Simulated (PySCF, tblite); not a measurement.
**CH12AsNSi3: geometry, infrared bands and NMR shifts**

What infrared bands and NMR shifts should CH12AsNSi3 (`C[AsH][SiH2]N([SiH3])[SiH3]`) show?

The runs use tblite 0.8.0 and PySCF 2.14.0, with density-fitted response routines of our own; the level of theory stands in each step. All values are computed, except where a source is named. Atoms count from 0, in the outputs and in this text.

## Step 1: The molecule as given

18 atoms, charge 0, multiplicity 1; geometry from: force field or distance geometry start.

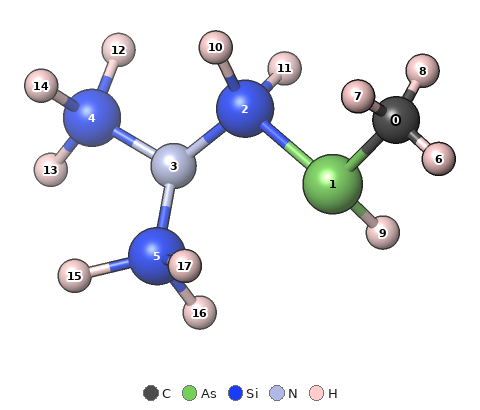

As it starts; carbon dark grey, arsenic green, silicon blue, nitrogen light blue, hydrogen pink, atoms numbered.

## Step 2: Optimising the geometry with GFN2-xTB

Job settings and geometry (Å):

```
{"job": {"kind": "relax", "xc": "GFN2-xTB", "basis": "xTB"}, "charge": 0, "multiplicity": 1}
C      3.516900     0.380000     0.276400
As     1.951500    -0.229900    -0.774500
Si     0.047300     0.840800    -0.047200
N     -1.389700     0.028000    -0.661300
Si    -2.927500     0.501800     0.050300
Si    -1.218500    -1.671800    -1.067700
H      4.399000    -0.127000    -0.157400
H      3.382600     0.039700     1.331000
H      3.616700     1.475500     0.296300
H      2.192500    -0.072900    -2.285300
H      0.068900     1.022600     1.410300
H      0.022000     2.212600    -0.609000
H     -2.967000     1.984000     0.112800
H     -4.012200     0.035700    -0.830900
H     -3.124900     0.073200     1.445900
H     -2.473100    -2.391200    -0.759200
H     -1.019100    -1.735100    -2.530000
H     -0.074100    -2.359700    -0.476800
```

Run with:

```
OMP_NUM_THREADS=1 python probes_run.py task.json out
```

One launch serves the whole session: the jobs run in the order shown.

Log:

```text
step      E/eV     max force
  0    -510.88756    2.414
  1    -511.04966    1.985
  2    -511.35636    1.026
  3    -511.42526    0.839
  4    -511.51469    0.660
  5    -511.54270    0.593
  6    -511.58841    0.563
  7    -511.61338    0.474
  8    -511.64361    0.520
  9    -511.66207    0.407
 10    -511.68118    0.477
 11    -511.69977    0.465
 12    -511.71525    0.496
 13    -511.72906    0.400
 14    -511.74067    0.239
 15    -511.74774    0.216
 16    -511.75220    0.164
 17    -511.75720    0.205
 18    -511.76418    0.298
 19    -511.77288    0.329
 20    -511.78076    0.207
 21    -511.78601    0.168
 22    -511.79015    0.160
 23    -511.79476    0.226
 24    -511.79922    0.204
 25    -511.80288    0.124
 26    -511.80590    0.122
 27    -511.80863    0.137
 28    -511.81093    0.109
 29    -511.81248    0.088
 30    -511.81362    0.092
 31    -511.81499    0.121
 32    -511.81664    0.145
 33    -511.81812    0.097
 34    -511.81915    0.063
 35    -511.82000    0.065
 36    -511.82108    0.122
 37    -511.82252    0.142
 38    -511.82398    0.099
 39    -511.82513    0.087
 40    -511.82605    0.084
 41    -511.82695    0.085
 42    -511.82790    0.074
 43    -511.82871    0.082
 44    -511.82935    0.071
 45    -511.82995    0.071
 46    -511.83053    0.066
 47    -511.83112    0.058
 48    -511.83177    0.070
 49    -511.83245    0.072
 50    -511.83308    0.077
 51    -511.83355    0.047
 52    -511.83387    0.042
 53    -511.83420    0.055
 54    -511.83466    0.083
 55    -511.83514    0.080
 56    -511.83547    0.045
 57    -511.83565    0.036
 58    -511.83584    0.037
 59    -511.83615    0.067
 60    -511.83657    0.079
 61    -511.83696    0.055
 62    -511.83719    0.035
 63    -511.83735    0.029
 64    -511.83753    0.047
 65    -511.83779    0.055
 66    -511.83809    0.044
 67    -511.83839    0.033
 68    -511.83872    0.046
 69    -511.83918    0.068
 70    -511.83983    0.074
 71    -511.84049    0.059
 72    -511.84104    0.050
 73    -511.84151    0.048
 74    -511.84199    0.067
 75    -511.84260    0.076
 76    -511.84336    0.056
 77    -511.84422    0.071
 78    -511.84514    0.068
 79    -511.84594    0.084
 80    -511.84707    0.075
 81    -511.84796    0.057
 82    -511.84662    0.189
 83    -511.84873    0.043
 84    -511.84903    0.040
 85    -511.84969    0.059
 86    -511.85001    0.028
 87    -511.85020    0.030
 88    -511.85058    0.031
 89    -511.85078    0.034
 90    -511.85105    0.030
 91    -511.85125    0.029
 92    -511.85140    0.026
 93    -511.85151    0.027
 94    -511.85163    0.033
 95    -511.85176    0.031
 96    -511.85189    0.034
 97    -511.85201    0.033
 98    -511.85213    0.022
 99    -511.85227    0.028
100    -511.85244    0.028
101    -511.85259    0.032
102    -511.85273    0.029
103    -511.85296    0.029
104    -511.85325    0.030
105    -511.85350    0.038
106    -511.85373    0.042
107    -511.85390    0.041
108    -511.85407    0.030
109    -511.85429    0.048
110    -511.85453    0.060
111    -511.85474    0.046
112    -511.85489    0.024
113    -511.85498    0.020
114    -511.85504    0.017
115    -511.85512    0.019
116    -511.85526    0.030
117    -511.85546    0.039
118    -511.85566    0.040
119    -511.85583    0.036
120    -511.85596    0.029
121    -511.85608    0.023
122    -511.85621    0.027
123    -511.85633    0.028
124    -511.85644    0.033
125    -511.85659    0.039
126    -511.85678    0.042
127    -511.85699    0.041
128    -511.85715    0.034
129    -511.85726    0.029
130    -511.85734    0.022
131    -511.85740    0.018
132    -511.85745    0.018
133    -511.85751    0.019
134    -511.85755    0.022
135    -511.85762    0.021
136    -511.85767    0.018
137    -511.85772    0.012
138    -511.85775    0.010
139    -511.85778    0.010
140    -511.85780    0.011
141    -511.85783    0.012
142    -511.85786    0.012
143    -511.85788    0.012
144    -511.85791    0.010
```

The steps of the relaxation: (not every step is listed)

```tsv
step	energy from step 0 (eV)	largest force (eV/Å)
0	0.0000	2.4137
1	-0.1621	1.9846
2	-0.4688	1.0260
3	-0.5377	0.8391
4	-0.6271	0.6604
5	-0.6551	0.5930
6	-0.7009	0.5628
7	-0.7258	0.4740
8	-0.7561	0.5204
21	-0.8984	0.1682
34	-0.9316	0.0634
47	-0.9436	0.0580
60	-0.9490	0.0790
73	-0.9540	0.0480
86	-0.9624	0.0278
99	-0.9647	0.0282
112	-0.9673	0.0239
125	-0.9690	0.0390
138	-0.9702	0.0104
139	-0.9702	0.0104
140	-0.9702	0.0113
141	-0.9703	0.0124
142	-0.9703	0.0121
143	-0.9703	0.0124
144	-0.9703	0.0101
```

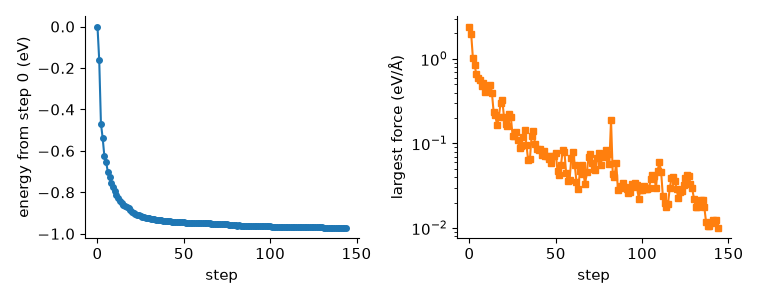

Energy and force, step by step.

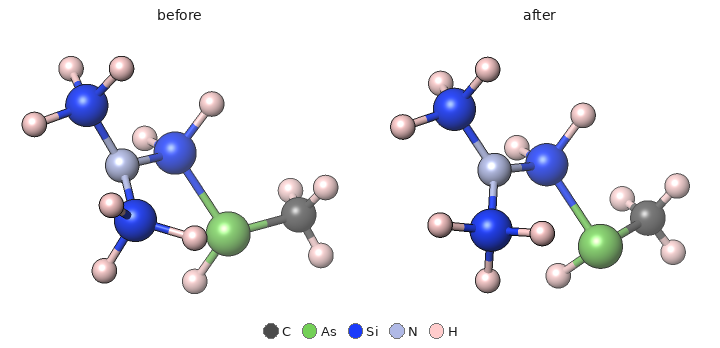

The geometry before (left) and after (right).

Close pairs (by a distance rule), those that changed most:

```tsv
bond	before (Å)	after (Å)	change (Å)
As1–H9	1.538	1.508	-0.029
C0–H7	1.116	1.090	-0.026
Si4–H12	1.484	1.461	-0.023
N3–Si4	1.759	1.740	-0.020
Si5–H15	1.479	1.461	-0.018
N3–Si5	1.756	1.739	-0.017
C0–H6	1.106	1.090	-0.016
Si2–N3	1.761	1.747	-0.014
```

The end geometry stands in the next job.

## Step 3: Vibrational analysis with GFN2-xTB

Job settings and geometry (Å):

```
{"job": {"kind": "ir", "xc": "GFN2-xTB", "basis": "xTB"}, "charge": 0, "multiplicity": 1}
C      3.346489     0.579058     0.118782
As     2.014916    -0.691508    -0.604961
Si     0.198982     0.557317     0.066226
N     -1.308635    -0.187758    -0.407433
Si    -2.766967     0.581206     0.148684
Si    -1.307487    -1.741699    -1.188780
H      4.349139     0.337195    -0.234926
H      3.351026     0.507527     1.206816
H      3.118499     1.607561    -0.156099
H      2.026805    -0.092254    -1.989247
H      0.181886     0.696966     1.539794
H      0.150931     1.942967    -0.443502
H     -2.589456     2.025093     0.009522
H     -3.863292     0.106877    -0.689338
H     -2.992105     0.241147     1.556467
H     -2.682116    -2.031350    -1.589085
H     -0.425358    -1.666941    -2.363961
H     -0.812015    -2.765087    -0.255373
```

Log:

```text
mode    cm-1     km/mol
  1      27.3      0.10
  2      33.1      0.70
  3      47.2      0.75
  4      73.4      1.11
  5     105.9      1.33
  6     144.6      0.21
  7     164.3      1.62
  8     179.2      0.27
  9     184.5      1.72
 10     239.9      0.14
 11     388.0     14.12
 12     412.8     18.67
 13     508.7      1.05
 14     553.9      1.23
 15     561.0     40.66
 16     565.9     13.08
 17     574.8     79.04
 18     597.6     62.41
 19     619.0    106.05
 20     653.2     71.34
 21     663.7     19.33
 22     713.9    364.16
 23     761.2      5.04
 24     768.3     69.68
 25     776.7    256.16
 26     785.7    211.40
 27     792.6    454.00
 28     815.8     83.13
 29     821.9    667.92
 30     830.2    160.47
 31     886.1     94.17
 32     953.3    603.89
 33    1000.3    435.69
 34    1315.4      2.01
 35    1462.7      0.74
 36    1469.8      3.91
 37    1866.0    610.56
 38    2089.9    388.56
 39    2124.8    215.80
 40    2166.8    406.92
 41    2178.4    212.68
 42    2223.9    461.04
 43    2261.6    189.42
 44    2268.9    150.31
 45    2287.6    604.76
 46    2975.3     43.54
 47    2982.1     39.75
 48    2987.9     16.02
```

Which atoms move in the most intense modes:

```tsv
cm⁻¹	km/mol	atoms
793	454.0	H16 20 %, H17 19 %, H12 13 %, H13 12 %
822	667.9	H10 36 %, H11 35 %
953	603.9	N3 76 %, Si2 13 %
1000	435.7	N3 78 %, Si5 11 %
1866	610.6	H9 98 %
2167	406.9	H16 68 %, H17 27 %
2224	461.0	H14 94 %
2288	604.8	H13 68 %, H15 29 %
```

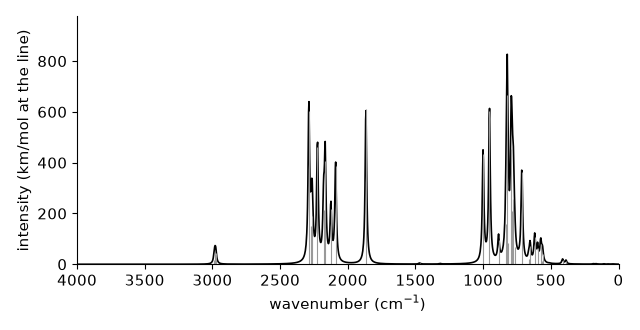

The infrared spectrum from these modes, unscaled. Lines are broadened to a width of 14 cm⁻¹ (Lorentzian).

## Step 4: Nuclear shieldings: PBE0/pcSseg-1

Settings changed since step 3:

```diff
@@ -1,2 +1,2 @@
-{"job": {"kind": "ir", "xc": "GFN2-xTB", "basis": "xTB"}, "charge": 0, "multiplicity": 1}
+{"job": {"kind": "nmr", "xc": "PBE0", "basis": "pcSseg-1"}, "charge": 0, "multiplicity": 1}
 C      3.346489     0.579058     0.118782
```

Level: GIAO PBE0/pcSseg-1 NMR shielding, non-relativistic, gas phase.

Log:

```text
coarse grid: 66536 points
cycle   1  E = -3203.3739272664  dE = -6.262e-01  |g| = 8.306e-01  |ddm| = 3.898e+00
cycle   2  E = -3203.3052270268  dE =  6.870e-02  |g| = 8.760e-01  |ddm| = 1.069e+00
cycle   3  E = -3203.4297564579  dE = -1.245e-01  |g| = 2.309e-01  |ddm| = 8.699e-01
cycle   4  E = -3203.4410627608  dE = -1.131e-02  |g| = 5.017e-02  |ddm| = 2.225e-01
cycle   5  E = -3203.4414120497  dE = -3.493e-04  |g| = 1.491e-02  |ddm| = 5.168e-02
cycle   6  E = -3203.4414717606  dE = -5.971e-05  |g| = 2.689e-03  |ddm| = 1.661e-02
cycle   7  E = -3203.4414733537  dE = -1.593e-06  |g| = 6.303e-04  |ddm| = 2.857e-03
final grid: 135520 points
cycle   8  E = -3203.4414873614  dE = -4.039e-08  |g| = 6.974e-04  |ddm| = 2.266e-03
cycle   9  E = -3203.4414873366  dE =  2.475e-08  |g| = 8.209e-04  |ddm| = 1.522e-03
cycle  10  E = -3203.4414874410  dE = -1.044e-07  |g| = 8.641e-05  |ddm| = 7.671e-04
cycle  11  E = -3203.4414874427  dE = -1.658e-09  |g| = 2.124e-05  |ddm| = 9.621e-05
cycle  12  E = -3203.4414874428  dE = -9.413e-11  |g| = 3.103e-06  |ddm| = 2.174e-05
converged SCF energy = -3203.4414874428

GIAO shielding tensors (ppm)
atom      isotropic    diamagn.    paramagn.     s11        s22        s33       span
  0 C      189.636     247.551     -57.915    179.672    193.151    196.085     16.413
  1 As    1821.229    2880.658   -1059.429   1670.987   1753.508   2039.192    368.206
  2 Si     368.979     882.632    -513.653    301.744    352.752    452.442    150.698
  3 N      279.572     332.564     -52.992    261.415    282.554    294.745     33.330
  4 Si     392.954     879.860    -486.907    343.829    360.664    474.368    130.540
  5 Si     395.808     880.233    -484.425    352.181    371.950    463.293    111.112
  6 H       30.579      27.439       3.141     24.367     27.274     40.097     15.729
  7 H       31.131      29.788       1.343     25.328     28.167     39.898     14.570
  8 H       30.362      29.793       0.570     23.473     28.577     39.037     15.564
  9 H       28.783      32.025      -3.242     21.167     25.092     40.090     18.924
 10 H       26.540      31.745      -5.205     22.002     26.611     31.006      9.004
 11 H       26.196      31.755      -5.559     21.792     25.981     30.816      9.023
 12 H       26.924      29.334      -2.410     23.278     25.464     32.031      8.752
 13 H       26.919      29.233      -2.314     23.126     25.462     32.168      9.042
 14 H       26.920      29.146      -2.225     23.053     24.845     32.863      9.810
 15 H       26.988      29.737      -2.749     23.237     25.692     32.036      8.799
 16 H       26.975      30.480      -3.504     22.388     27.270     31.267      8.879
 17 H       26.692      29.825      -3.133     23.003     25.109     31.964      8.961
```

It took 63 s on 1 thread of Intel Xeon at 2.70GHz, shared host; peak memory 0.87 GiB.

Shifts follow as δ = σ(reference) − σ, with reference shieldings (ppm) from runs at the same level and on the same kind of geometry: 1H TMS 31.72, 13C TMS 186.9, 29Si TMS 349.2, 15N NH3 267.7, 75As AsH3 1989. The references are single molecules in the gas phase, so shifts against H2O, NH3, PH3, H3PO4 or CFCl3 are not on the usual liquid scales and can be off by tens of ppm. Shifts against hydride references such as AlH4− lie on their own scale. Atoms listed in one row are averaged.

```tsv
atoms	environment	σ (ppm)	δ (ppm)
C0	methyl carbon bonded to As	189.6	-2.7
H10, H11	hydrogen on a silicon bonded to As, N	26.37	5.35
H12, H13, H14, H15, H16, H17	hydrogen on a silicon bonded to N	26.90	4.81
H9	hydrogen on an arsenic bonded to C, Si	28.78	2.93
H6, H7, H8	hydrogen on a methyl carbon bonded to As	30.69	1.03
As1	arsenic bonded to C, Si, H	1821	167
Si2	silicon bonded to As, N, 2 H	369.0	-19.8
Si4, Si5	silicon bonded to N, 3 H	394.4	-45.2
N3	nitrogen bonded to 3 Si	279.6	-11.8
```

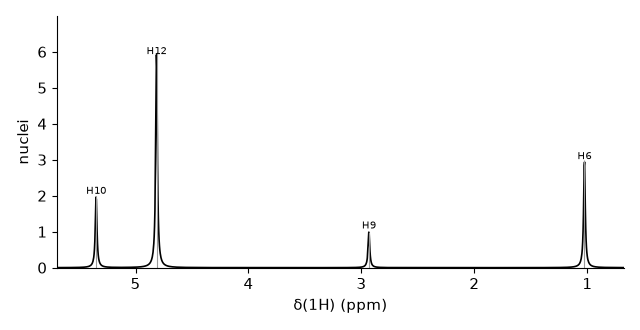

1H lines at the computed shifts, without couplings. Lines are broadened to a width of 0.02 ppm (Lorentzian).

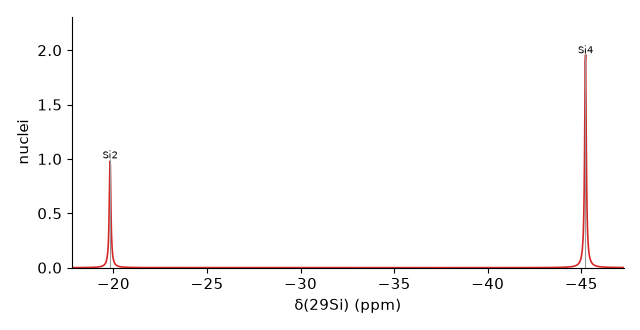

29Si lines at the computed shifts, without couplings. Lines are broadened to a width of 0.10 ppm (Lorentzian).

The run also stored atomic charges by several schemes (e):

```tsv
atoms	Mulliken	IAO	Hirshfeld	ESP fit
C0	-0.43	-0.60	-0.16	-0.07
As1	-0.31	0.11	0.10	-0.24
Si2	0.73	0.66	0.29	0.56
N3	-1.09	-1.03	-0.35	-0.52
Si4, Si5	0.64	0.74	0.34	0.45
```

ESP fit charges:

C0 -0.07; As1 -0.24; Si2 0.56; N3 -0.52; Si4 0.48; Si5 0.43; H6 0.08; H7 0.06; H8 0.01; H9 0.07; H10 -0.12; H11 -0.14; H12 -0.11; H13 -0.09; H14 -0.11; H15 -0.08; H16 -0.10; H17 -0.11

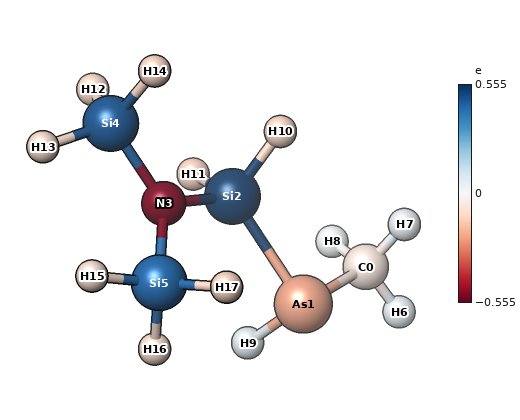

ESP fit charges, as colours on the atoms.

Mayer bond orders: C0–As1 1.03, As1–Si2 0.92, Si2–N3 0.89, N3–Si4 0.89, N3–Si5 0.89.

## Step 5: What came out

| quantity | value |
| --- | --- |
| strongest single infrared mode (GFN2-xTB) | 822 cm⁻¹, 668 km/mol |
| zero-point energy (GFN2-xTB) | 71.3 kcal/mol |
| 13C shifts against TMS (PBE0/pcSseg-1) | -2.7 ppm |
| 1H shifts against TMS (PBE0/pcSseg-1, means over atoms taken as alike) | 5.35, 4.81, 2.93, 1.03 ppm |
| 75As shifts against AsH3 (PBE0/pcSseg-1) | 167 ppm |
| 29Si shifts against TMS (PBE0/pcSseg-1, means over atoms taken as alike) | -19.8, -45.2 ppm |
| 15N shifts against NH3 (PBE0/pcSseg-1) | -11.8 ppm |

What this shows: The optimisation took 144 steps and gained 0.970 eV; among the close pairs (by a distance rule), As1–H9 changed most, from 1.538 to 1.508 Å. No mode is imaginary among the 48: a minimum at this level. The strongest single mode, at 822 cm⁻¹, moves mainly H10 and H11. Unscaled tight-binding wavenumbers are off by several per cent, some by more. Its intensities can rank the bands wrongly. At PBE0/pcSseg-1: Shielding is most anisotropic at As1 (span 368 ppm, paramagnetic term -1059 ppm). Spin-orbit coupling is left out, which matters for shieldings and couplings at and beside the heavy atoms.
